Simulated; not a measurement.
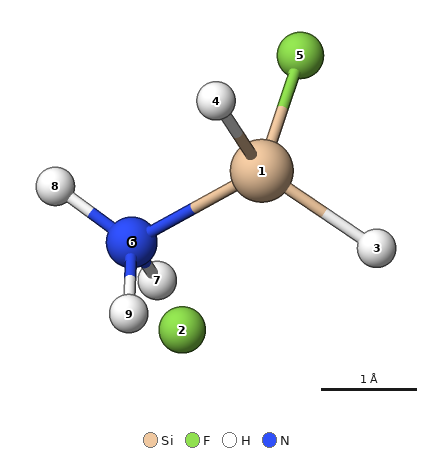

**Figure 1.** The starting structure (ball-and-stick view, seen at a tilt; atoms are numbered from 1 in the order of the input).

**SiNH$_{5}$F$_{2}$: molecular dynamics (part 1 of 3)**

The run: molecular dynamics of SiNH$_{5}$F$_{2}$. Method and program: RHF/def2-SVP.

It belongs to a series of runs on one base structure; here: dynamics from the highest image of the converged band. Figures and captions count atoms from 1; the log counts them from 0 in places.

Input file:
```yaml
crystal:
  periodic: [false, false, false]
  atoms:
    - { symbol: Si, position_ang: [-0.31576, 0.069108, -0.084474] }
    - { symbol: F, position_ang: [-0.005044, 0.473164, 1.980574] }
    - { symbol: H, position_ang: [0.682334, -0.972204, 0.132771] }
    - { symbol: H, position_ang: [-0.007827, 1.48614, -0.241388] }
    - { symbol: F, position_ang: [-0.875152, -0.313495, -1.5707] }
    - { symbol: "N", position_ang: [-1.846175, -0.210549, 0.894562] }
    - { symbol: H, position_ang: [-2.17577, -1.162182, 0.914076] }
    - { symbol: H, position_ang: [-2.621669, 0.391459, 0.66921] }
    - { symbol: H, position_ang: [-1.127238, 0.13256, 1.80227] }
basis:
  gaussian: { orbitals: def2-SVP }
hamiltonian:
  xc: hf
md:
  timestep: 0.5
  n_steps: 200
  ensemble: nve
  temperature: 300.0
  initial_velocities: maxwell_boltzmann
  seed: 8732
```

Machine: 1 thread of Arm Neoverse V1, 24 GiB of memory available, shared host.

Command:
```bash
dft run input.yaml --threads 1 --pin off --max-ram 2048MiB --backend cpu --events-out ev --progress --plain --runs-dir out
```

Log:
```
Engine: dft, aarch64-unknown-linux-gnu
Functional definition: HF
  exchange = exact_x
  correlation = 0
880 factors; integrals over basis functions are off by at most 5.6e-4 eV
mean field evaluation 1: about -14825.4220 eV, gradient 3.9e1 eV
mean field evaluation 2: about -14825.4518 eV, gradient 3.9e1 eV
mean field evaluation 4: about -14828.4102 eV, gradient 2.6e0 eV
mean field evaluation 8: about -14828.4380 eV, gradient 1.4e-4 eV
mean field -14828.43800104 eV, -544.9350454620 hartree, gradient 2.1e-5 eV, S^2 0.000000; 0 other end points of the search recorded, 0 dependent functions left out
the calculation of the forces begins
reference -14828.43800104 eV, -544.9350454620 hartree; 22, 22 occupied and 63, 63 virtual orbitals, 880 factors
md step     0: t =     0.00 fs  T =   300.0 K  F+E_penalty+E_count = -14828.43800104 eV  E_kin = 0.271446 eV  conserved = -14828.16655504 eV  (34 SCF iters)
these checks for a lower state are left out or cut short: starts, cluster_reference, orbital_swaps, neighbouring_geometries, increment
880 factors; integrals over basis functions are off by at most 5.4e-4 eV
mean field evaluation 16: about -14828.4317 eV, gradient 4.2e-3 eV
mean field -14828.43168574 eV, -544.9348133788 hartree, gradient 4.5e-5 eV, S^2 0.000000; 0 other end points of the search recorded, 0 dependent functions left out
the calculation of the forces begins
reference -14828.43168574 eV, -544.9348133788 hartree; 22, 22 occupied and 63, 63 virtual orbitals, 880 factors
md step     1: t =     0.50 fs  T =   293.2 K  F+E_penalty+E_count = -14828.43168574 eV  E_kin = 0.265281 eV  conserved = -14828.16640523 eV  (33 SCF iters)
[... from here on the SCF iterations and repeated set-up lines of each step are left out, up to the last step ...]
md step     2: t =     1.00 fs  T =   275.0 K  F+E_penalty+E_count = -14828.41493542 eV  E_kin = 0.248845 eV  conserved = -14828.16609077 eV  (33 SCF iters)
md step     3: t =     1.50 fs  T =   250.7 K  F+E_penalty+E_count = -14828.39259886 eV  E_kin = 0.226866 eV  conserved = -14828.16573272 eV  (33 SCF iters)
md step     4: t =     2.00 fs  T =   226.4 K  F+E_penalty+E_count = -14828.37028699 eV  E_kin = 0.204844 eV  conserved = -14828.16544255 eV  (33 SCF iters)
md step     5: t =     2.50 fs  T =   207.0 K  F+E_penalty+E_count = -14828.35258981 eV  E_kin = 0.187293 eV  conserved = -14828.16529701 eV  (25 SCF iters)
md step     6: t =     3.00 fs  T =   195.1 K  F+E_penalty+E_count = -14828.34183439 eV  E_kin = 0.176507 eV  conserved = -14828.16532750 eV  (25 SCF iters)
md step     7: t =     3.50 fs  T =   190.2 K  F+E_penalty+E_count = -14828.33759348 eV  E_kin = 0.172082 eV  conserved = -14828.16551133 eV  (25 SCF iters)
md step     8: t =     4.00 fs  T =   189.3 K  F+E_penalty+E_count = -14828.33706259 eV  E_kin = 0.171291 eV  conserved = -14828.16577203 eV  (34 SCF iters)
md step     9: t =     4.50 fs  T =   188.2 K  F+E_penalty+E_count = -14828.33628996 eV  E_kin = 0.170296 eV  conserved = -14828.16599361 eV  (33 SCF iters)
md step    10: t =     5.00 fs  T =   183.4 K  F+E_penalty+E_count = -14828.33197639 eV  E_kin = 0.165911 eV  conserved = -14828.16606582 eV  (33 SCF iters)
md step    11: t =     5.50 fs  T =   173.7 K  F+E_penalty+E_count = -14828.32312994 eV  E_kin = 0.157181 eV  conserved = -14828.16594922 eV  (33 SCF iters)
md step    12: t =     6.00 fs  T =   161.2 K  F+E_penalty+E_count = -14828.31159255 eV  E_kin = 0.145872 eV  conserved = -14828.16572056 eV  (33 SCF iters)
md step    13: t =     6.50 fs  T =   149.5 K  F+E_penalty+E_count = -14828.30082906 eV  E_kin = 0.135291 eV  conserved = -14828.16553765 eV  (27 SCF iters)
md step    14: t =     7.00 fs  T =   141.5 K  F+E_penalty+E_count = -14828.29356519 eV  E_kin = 0.128044 eV  conserved = -14828.16552160 eV  (33 SCF iters)
md step    15: t =     7.50 fs  T =   137.4 K  F+E_penalty+E_count = -14828.29001016 eV  E_kin = 0.124356 eV  conserved = -14828.16565400 eV  (33 SCF iters)
md step    16: t =     8.00 fs  T =   135.2 K  F+E_penalty+E_count = -14828.28813271 eV  E_kin = 0.122336 eV  conserved = -14828.16579702 eV  (34 SCF iters)
md step    17: t =     8.50 fs  T =   132.5 K  F+E_penalty+E_count = -14828.28571483 eV  E_kin = 0.119904 eV  conserved = -14828.16581097 eV  (33 SCF iters)
md step    18: t =     9.00 fs  T =   129.1 K  F+E_penalty+E_count = -14828.28246649 eV  E_kin = 0.116811 eV  conserved = -14828.16565547 eV  (33 SCF iters)
md step    19: t =     9.50 fs  T =   127.4 K  F+E_penalty+E_count = -14828.28069902 eV  E_kin = 0.115302 eV  conserved = -14828.16539712 eV  (34 SCF iters)
md step    20: t =    10.00 fs  T =   131.8 K  F+E_penalty+E_count = -14828.28436987 eV  E_kin = 0.119216 eV  conserved = -14828.16515374 eV  (33 SCF iters)
md step    21: t =    10.50 fs  T =   146.2 K  F+E_penalty+E_count = -14828.29729710 eV  E_kin = 0.132262 eV  conserved = -14828.16503481 eV  (34 SCF iters)
md step    22: t =    11.00 fs  T =   172.8 K  F+E_penalty+E_count = -14828.32145605 eV  E_kin = 0.156344 eV  conserved = -14828.16511230 eV  (34 SCF iters)
md step    23: t =    11.50 fs  T =   210.5 K  F+E_penalty+E_count = -14828.35585543 eV  E_kin = 0.190438 eV  conserved = -14828.16541776 eV  (33 SCF iters)
md step    24: t =    12.00 fs  T =   254.4 K  F+E_penalty+E_count = -14828.39609434 eV  E_kin = 0.230151 eV  conserved = -14828.16594338 eV  (33 SCF iters)
md step    25: t =    12.50 fs  T =   296.2 K  F+E_penalty+E_count = -14828.43461609 eV  E_kin = 0.267992 eV  conserved = -14828.16662425 eV  (33 SCF iters)
md step    26: t =    13.00 fs  T =   325.6 K  F+E_penalty+E_count = -14828.46191595 eV  E_kin = 0.294621 eV  conserved = -14828.16729510 eV  (33 SCF iters)
md step    27: t =    13.50 fs  T =   333.3 K  F+E_penalty+E_count = -14828.46927412 eV  E_kin = 0.301622 eV  conserved = -14828.16765246 eV  (32 SCF iters)
md step    28: t =    14.00 fs  T =   316.1 K  F+E_penalty+E_count = -14828.45334912 eV  E_kin = 0.286016 eV  conserved = -14828.16733323 eV  (33 SCF iters)
md step    29: t =    14.50 fs  T =   281.8 K  F+E_penalty+E_count = -14828.42119007 eV  E_kin = 0.254968 eV  conserved = -14828.16622173 eV  (33 SCF iters)
md step    30: t =    15.00 fs  T =   250.1 K  F+E_penalty+E_count = -14828.39109283 eV  E_kin = 0.226253 eV  conserved = -14828.16483964 eV  (33 SCF iters)
md step    31: t =    15.50 fs  T =   243.2 K  F+E_penalty+E_count = -14828.38426273 eV  E_kin = 0.220058 eV  conserved = -14828.16420442 eV  (33 SCF iters)
md step    32: t =    16.00 fs  T =   271.0 K  F+E_penalty+E_count = -14828.41011706 eV  E_kin = 0.245232 eV  conserved = -14828.16488530 eV  (33 SCF iters)
md step    33: t =    16.50 fs  T =   322.8 K  F+E_penalty+E_count = -14828.45841060 eV  E_kin = 0.292068 eV  conserved = -14828.16634265 eV  (33 SCF iters)
md step    34: t =    17.00 fs  T =   375.1 K  F+E_penalty+E_count = -14828.50696175 eV  E_kin = 0.339429 eV  conserved = -14828.16753313 eV  (32 SCF iters)
md step    35: t =    17.50 fs  T =   407.8 K  F+E_penalty+E_count = -14828.53684831 eV  E_kin = 0.368965 eV  conserved = -14828.16788286 eV  (32 SCF iters)
md step    36: t =    18.00 fs  T =   413.3 K  F+E_penalty+E_count = -14828.54146970 eV  E_kin = 0.373984 eV  conserved = -14828.16748524 eV  (32 SCF iters)
md step    37: t =    18.50 fs  T =   396.9 K  F+E_penalty+E_count = -14828.52588891 eV  E_kin = 0.359167 eV  conserved = -14828.16672193 eV  (32 SCF iters)
md step    38: t =    19.00 fs  T =   370.7 K  F+E_penalty+E_count = -14828.50137289 eV  E_kin = 0.335441 eV  conserved = -14828.16593144 eV  (33 SCF iters)
md step    39: t =    19.50 fs  T =   347.9 K  F+E_penalty+E_count = -14828.48010708 eV  E_kin = 0.314798 eV  conserved = -14828.16530937 eV  (33 SCF iters)
md step    40: t =    20.00 fs  T =   339.2 K  F+E_penalty+E_count = -14828.47187774 eV  E_kin = 0.306930 eV  conserved = -14828.16494760 eV  (25 SCF iters)
md step    41: t =    20.50 fs  T =   350.9 K  F+E_penalty+E_count = -14828.48238505 eV  E_kin = 0.317487 eV  conserved = -14828.16489821 eV  (25 SCF iters)
md step    42: t =    21.00 fs  T =   383.6 K  F+E_penalty+E_count = -14828.51231484 eV  E_kin = 0.347102 eV  conserved = -14828.16521286 eV  (33 SCF iters)
md step    43: t =    21.50 fs  T =   431.8 K  F+E_penalty+E_count = -14828.55660775 eV  E_kin = 0.390670 eV  conserved = -14828.16593738 eV  (34 SCF iters)
md step    44: t =    22.00 fs  T =   483.0 K  F+E_penalty+E_count = -14828.60406610 eV  E_kin = 0.437030 eV  conserved = -14828.16703614 eV  (33 SCF iters)
md step    45: t =    22.50 fs  T =   519.7 K  F+E_penalty+E_count = -14828.63847795 eV  E_kin = 0.470247 eV  conserved = -14828.16823107 eV  (33 SCF iters)
md step    46: t =    23.00 fs  T =   524.7 K  F+E_penalty+E_count = -14828.64359697 eV  E_kin = 0.474770 eV  conserved = -14828.16882668 eV  (33 SCF iters)
md step    47: t =    23.50 fs  T =   493.0 K  F+E_penalty+E_count = -14828.61397731 eV  E_kin = 0.446081 eV  conserved = -14828.16789671 eV  (33 SCF iters)
md step    48: t =    24.00 fs  T =   444.6 K  F+E_penalty+E_count = -14828.56761804 eV  E_kin = 0.402244 eV  conserved = -14828.16537357 eV  (33 SCF iters)
md step    49: t =    24.50 fs  T =   421.2 K  F+E_penalty+E_count = -14828.54433730 eV  E_kin = 0.381134 eV  conserved = -14828.16320319 eV  (33 SCF iters)
md step    50: t =    25.00 fs  T =   455.9 K  F+E_penalty+E_count = -14828.57628503 eV  E_kin = 0.412487 eV  conserved = -14828.16379795 eV  (25 SCF iters)
md step    51: t =    25.50 fs  T =   539.1 K  F+E_penalty+E_count = -14828.65451352 eV  E_kin = 0.487832 eV  conserved = -14828.16668138 eV  (33 SCF iters)
md step    52: t =    26.00 fs  T =   626.2 K  F+E_penalty+E_count = -14828.73572077 eV  E_kin = 0.566623 eV  conserved = -14828.16909794 eV  (31 SCF iters)
md step    53: t =    26.50 fs  T =   676.0 K  F+E_penalty+E_count = -14828.78119161 eV  E_kin = 0.611672 eV  conserved = -14828.16951967 eV  (32 SCF iters)
md step    54: t =    27.00 fs  T =   676.9 K  F+E_penalty+E_count = -14828.78092015 eV  E_kin = 0.612486 eV  conserved = -14828.16843415 eV  (32 SCF iters)
md step    55: t =    27.50 fs  T =   643.1 K  F+E_penalty+E_count = -14828.74881506 eV  E_kin = 0.581914 eV  conserved = -14828.16690131 eV  (32 SCF iters)
md step    56: t =    28.00 fs  T =   598.8 K  F+E_penalty+E_count = -14828.70741494 eV  E_kin = 0.541812 eV  conserved = -14828.16560318 eV  (32 SCF iters)
md step    57: t =    28.50 fs  T =   565.9 K  F+E_penalty+E_count = -14828.67683073 eV  E_kin = 0.512041 eV  conserved = -14828.16478968 eV  (33 SCF iters)
md step    58: t =    29.00 fs  T =   558.7 K  F+E_penalty+E_count = -14828.67001807 eV  E_kin = 0.505508 eV  conserved = -14828.16451048 eV  (25 SCF iters)
md step    59: t =    29.50 fs  T =   582.1 K  F+E_penalty+E_count = -14828.69144659 eV  E_kin = 0.526661 eV  conserved = -14828.16478556 eV  (25 SCF iters)
md step    60: t =    30.00 fs  T =   631.1 K  F+E_penalty+E_count = -14828.73666508 eV  E_kin = 0.571021 eV  conserved = -14828.16564380 eV  (33 SCF iters)
md step    61: t =    30.50 fs  T =   690.9 K  F+E_penalty+E_count = -14828.79216733 eV  E_kin = 0.625140 eV  conserved = -14828.16702732 eV  (33 SCF iters)
md step    62: t =    31.00 fs  T =   738.8 K  F+E_penalty+E_count = -14828.83701350 eV  E_kin = 0.668446 eV  conserved = -14828.16856735 eV  (33 SCF iters)
md step    63: t =    31.50 fs  T =   751.6 K  F+E_penalty+E_count = -14828.84941765 eV  E_kin = 0.680053 eV  conserved = -14828.16936421 eV  (32 SCF iters)
md step    64: t =    32.00 fs  T =   721.1 K  F+E_penalty+E_count = -14828.82073377 eV  E_kin = 0.652437 eV  conserved = -14828.16829679 eV  (32 SCF iters)
md step    65: t =    32.50 fs  T =   668.9 K  F+E_penalty+E_count = -14828.77069201 eV  E_kin = 0.605234 eV  conserved = -14828.16545787 eV  (34 SCF iters)
md step    66: t =    33.00 fs  T =   640.8 K  F+E_penalty+E_count = -14828.74309890 eV  E_kin = 0.579772 eV  conserved = -14828.16332725 eV  (32 SCF iters)
md step    67: t =    33.50 fs  T =   668.4 K  F+E_penalty+E_count = -14828.76914030 eV  E_kin = 0.604770 eV  conserved = -14828.16437069 eV  (32 SCF iters)
md step    68: t =    34.00 fs  T =   736.1 K  F+E_penalty+E_count = -14828.83349444 eV  E_kin = 0.666054 eV  conserved = -14828.16744084 eV  (30 SCF iters)
md step    69: t =    34.50 fs  T =   796.3 K  F+E_penalty+E_count = -14828.89002537 eV  E_kin = 0.720536 eV  conserved = -14828.16948919 eV  (32 SCF iters)
md step    70: t =    35.00 fs  T =   813.1 K  F+E_penalty+E_count = -14828.90510761 eV  E_kin = 0.735752 eV  conserved = -14828.16935513 eV  (32 SCF iters)
md step    71: t =    35.50 fs  T =   783.8 K  F+E_penalty+E_count = -14828.87706250 eV  E_kin = 0.709189 eV  conserved = -14828.16787389 eV  (31 SCF iters)
md step    72: t =    36.00 fs  T =   729.4 K  F+E_penalty+E_count = -14828.82613543 eV  E_kin = 0.659957 eV  conserved = -14828.16617832 eV  (32 SCF iters)
md step    73: t =    36.50 fs  T =   677.2 K  F+E_penalty+E_count = -14828.77768890 eV  E_kin = 0.612789 eV  conserved = -14828.16489979 eV  (33 SCF iters)
md step    74: t =    37.00 fs  T =   649.2 K  F+E_penalty+E_count = -14828.75168044 eV  E_kin = 0.587442 eV  conserved = -14828.16423801 eV  (25 SCF iters)
md step    75: t =    37.50 fs  T =   657.0 K  F+E_penalty+E_count = -14828.75868041 eV  E_kin = 0.594462 eV  conserved = -14828.16421819 eV  (25 SCF iters)
md step    76: t =    38.00 fs  T =   700.8 K  F+E_penalty+E_count = -14828.79897367 eV  E_kin = 0.634121 eV  conserved = -14828.16485277 eV  (33 SCF iters)
md step    77: t =    38.50 fs  T =   769.5 K  F+E_penalty+E_count = -14828.86238551 eV  E_kin = 0.696244 eV  conserved = -14828.16614195 eV  (33 SCF iters)
md step    78: t =    39.00 fs  T =   841.0 K  F+E_penalty+E_count = -14828.92882234 eV  E_kin = 0.760916 eV  conserved = -14828.16790604 eV  (34 SCF iters)
md step    79: t =    39.50 fs  T =   887.0 K  F+E_penalty+E_count = -14828.97207326 eV  E_kin = 0.802598 eV  conserved = -14828.16947511 eV  (33 SCF iters)
md step    80: t =    40.00 fs  T =   885.7 K  F+E_penalty+E_count = -14828.97101213 eV  E_kin = 0.801419 eV  conserved = -14828.16959273 eV  (32 SCF iters)
md step    81: t =    40.50 fs  T =   840.8 K  F+E_penalty+E_count = -14828.92813134 eV  E_kin = 0.760773 eV  conserved = -14828.16735796 eV  (32 SCF iters)
md step    82: t =    41.00 fs  T =   791.2 K  F+E_penalty+E_count = -14828.88009670 eV  E_kin = 0.715923 eV  conserved = -14828.16417386 eV  (33 SCF iters)
md step    83: t =    41.50 fs  T =   786.1 K  F+E_penalty+E_count = -14828.87465779 eV  E_kin = 0.711280 eV  conserved = -14828.16337804 eV  (25 SCF iters)
md step    84: t =    42.00 fs  T =   837.4 K  F+E_penalty+E_count = -14828.92354918 eV  E_kin = 0.757695 eV  conserved = -14828.16585460 eV  (33 SCF iters)
md step    85: t =    42.50 fs  T =   908.1 K  F+E_penalty+E_count = -14828.99037735 eV  E_kin = 0.821660 eV  conserved = -14828.16871701 eV  (32 SCF iters)
md step    86: t =    43.00 fs  T =   951.4 K  F+E_penalty+E_count = -14829.03043321 eV  E_kin = 0.860884 eV  conserved = -14828.16954936 eV  (32 SCF iters)
md step    87: t =    43.50 fs  T =   949.0 K  F+E_penalty+E_count = -14829.02715206 eV  E_kin = 0.858641 eV  conserved = -14828.16851120 eV  (34 SCF iters)
md step    88: t =    44.00 fs  T =   913.1 K  F+E_penalty+E_count = -14828.99297169 eV  E_kin = 0.826153 eV  conserved = -14828.16681833 eV  (32 SCF iters)
md step    89: t =    44.50 fs  T =   869.8 K  F+E_penalty+E_count = -14828.95234208 eV  E_kin = 0.786977 eV  conserved = -14828.16536543 eV  (33 SCF iters)
md step    90: t =    45.00 fs  T =   843.2 K  F+E_penalty+E_count = -14828.92748883 eV  E_kin = 0.762963 eV  conserved = -14828.16452563 eV  (34 SCF iters)
md step    91: t =    45.50 fs  T =   848.0 K  F+E_penalty+E_count = -14828.93165770 eV  E_kin = 0.767275 eV  conserved = -14828.16438295 eV  (25 SCF iters)
md step    92: t =    46.00 fs  T =   886.6 K  F+E_penalty+E_count = -14828.96712477 eV  E_kin = 0.802188 eV  conserved = -14828.16493633 eV  (33 SCF iters)
md step    93: t =    46.50 fs  T =   949.2 K  F+E_penalty+E_count = -14829.02503687 eV  E_kin = 0.858870 eV  conserved = -14828.16616675 eV  (34 SCF iters)
md step    94: t =    47.00 fs  T =  1014.8 K  F+E_penalty+E_count = -14829.08611610 eV  E_kin = 0.918194 eV  conserved = -14828.16792239 eV  (33 SCF iters)
md step    95: t =    47.50 fs  T =  1054.8 K  F+E_penalty+E_count = -14829.12402283 eV  E_kin = 0.954418 eV  conserved = -14828.16960449 eV  (32 SCF iters)
md step    96: t =    48.00 fs  T =  1045.2 K  F+E_penalty+E_count = -14829.11569287 eV  E_kin = 0.945740 eV  conserved = -14828.16995284 eV  (33 SCF iters)
md step    97: t =    48.50 fs  T =   986.4 K  F+E_penalty+E_count = -14829.06032019 eV  E_kin = 0.892493 eV  conserved = -14828.16782746 eV  (32 SCF iters)
md step    98: t =    49.00 fs  T =   916.4 K  F+E_penalty+E_count = -14828.99351534 eV  E_kin = 0.829174 eV  conserved = -14828.16434152 eV  (33 SCF iters)
md step    99: t =    49.50 fs  T =   889.4 K  F+E_penalty+E_count = -14828.96780742 eV  E_kin = 0.804741 eV  conserved = -14828.16306610 eV  (25 SCF iters)
md step   100: t =    50.00 fs  T =   924.5 K  F+E_penalty+E_count = -14829.00193098 eV  E_kin = 0.836502 eV  conserved = -14828.16542865 eV  (33 SCF iters)
md step   101: t =    50.50 fs  T =   986.8 K  F+E_penalty+E_count = -14829.06139912 eV  E_kin = 0.892890 eV  conserved = -14828.16850919 eV  (33 SCF iters)
md step   102: t =    51.00 fs  T =  1026.7 K  F+E_penalty+E_count = -14829.09846759 eV  E_kin = 0.928938 eV  conserved = -14828.16952977 eV  (32 SCF iters)
md step   103: t =    51.50 fs  T =  1022.3 K  F+E_penalty+E_count = -14829.09352380 eV  E_kin = 0.924958 eV  conserved = -14828.16856546 eV  (33 SCF iters)
md step   104: t =    52.00 fs  T =   984.4 K  F+E_penalty+E_count = -14829.05761909 eV  E_kin = 0.890717 eV  conserved = -14828.16690253 eV  (32 SCF iters)
md step   105: t =    52.50 fs  T =   938.6 K  F+E_penalty+E_count = -14829.01467705 eV  E_kin = 0.849223 eV  conserved = -14828.16545441 eV  (32 SCF iters)
md step   106: t =    53.00 fs  T =   908.7 K  F+E_penalty+E_count = -14828.98683758 eV  E_kin = 0.822237 eV  conserved = -14828.16460052 eV  (33 SCF iters)
```

Timing: the run behind this (9 atoms in its input) took 3.9 min on one thread of Arm Neoverse V1. The machine was shared, and the program was a development build.
